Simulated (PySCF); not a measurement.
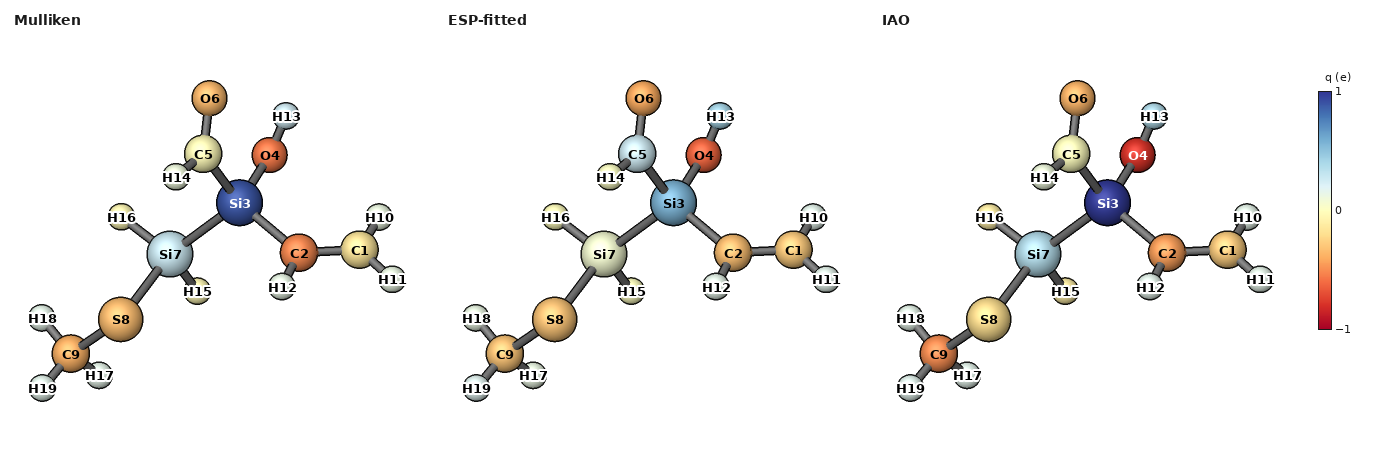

Atomic charges of one calculation by 3 schemes, on one colour scale. Computed geometry: GFN2-xTB optimisation. No frequency run is at hand to confirm it as a minimum. Method: PBE0/pcSseg-1 (PySCF 2.14.0).

Question. Which scheme gives the most polar picture (largest mean size of the charges)?

Answer. The IAO charges are the largest in size here, and the ESP-fitted charges the smallest.

Question. On which atom do the schemes disagree most?

Answer. On Si3 (from 0.56 to 0.98 e).

List the charges (e), one line for each set of equivalent atoms.

```json
{"atom": "C1", "Mulliken": "−0.15", "ESP-fitted": "−0.28", "IAO": "−0.27"}
{"atom": "C2", "Mulliken": "−0.51", "ESP-fitted": "−0.32", "IAO": "−0.44"}
{"atom": "Si3", "Mulliken": "0.90", "ESP-fitted": "0.56", "IAO": "0.98"}
{"atom": "O4", "Mulliken": "−0.56", "ESP-fitted": "−0.62", "IAO": "−0.79"}
{"atom": "C5", "Mulliken": "−0.03", "ESP-fitted": "0.26", "IAO": "−0.01"}
{"atom": "O6", "Mulliken": "−0.35", "ESP-fitted": "−0.40", "IAO": "−0.36"}
{"atom": "Si7", "Mulliken": "0.28", "ESP-fitted": "0.06", "IAO": "0.37"}
{"atom": "S8", "Mulliken": "−0.33", "ESP-fitted": "−0.30", "IAO": "−0.20"}
{"atom": "C9", "Mulliken": "−0.38", "ESP-fitted": "−0.30", "IAO": "−0.50"}
{"atom": "H10", "Mulliken": "0.12", "ESP-fitted": "0.16", "IAO": "0.15"}
{"atom": "H11", "Mulliken": "0.13", "ESP-fitted": "0.16", "IAO": "0.16"}
{"atom": "H12", "Mulliken": "0.14", "ESP-fitted": "0.16", "IAO": "0.16"}
{"atom": "H13", "Mulliken": "0.25", "ESP-fitted": "0.41", "IAO": "0.37"}
{"atom": "H14", "Mulliken": "0.10", "ESP-fitted": "0.02", "IAO": "0.10"}
{"atom": "H15", "Mulliken": "−0.04", "ESP-fitted": "0.01", "IAO": "−0.10"}
{"atom": "H16", "Mulliken": "−0.04", "ESP-fitted": "−0.01", "IAO": "−0.10"}
{"atom": "H17", "Mulliken": "0.15", "ESP-fitted": "0.13", "IAO": "0.16"}
{"atom": "H18", "Mulliken": "0.15", "ESP-fitted": "0.13", "IAO": "0.16"}
{"atom": "H19", "Mulliken": "0.16", "ESP-fitted": "0.18", "IAO": "0.17"}
```

The geometry is semi-empirical. Around Si such bond lengths and angles can be off by a tenth of an ångström or more and by several degrees, and values that hang on the shape move with them.

Time and hardware: the PBE0/pcSseg-1 NMR shielding run behind this (19 atoms in its input) took 58 s on one thread of Arm Neoverse V1, with a peak memory of 1 GiB. The host was shared, so the time is rough.
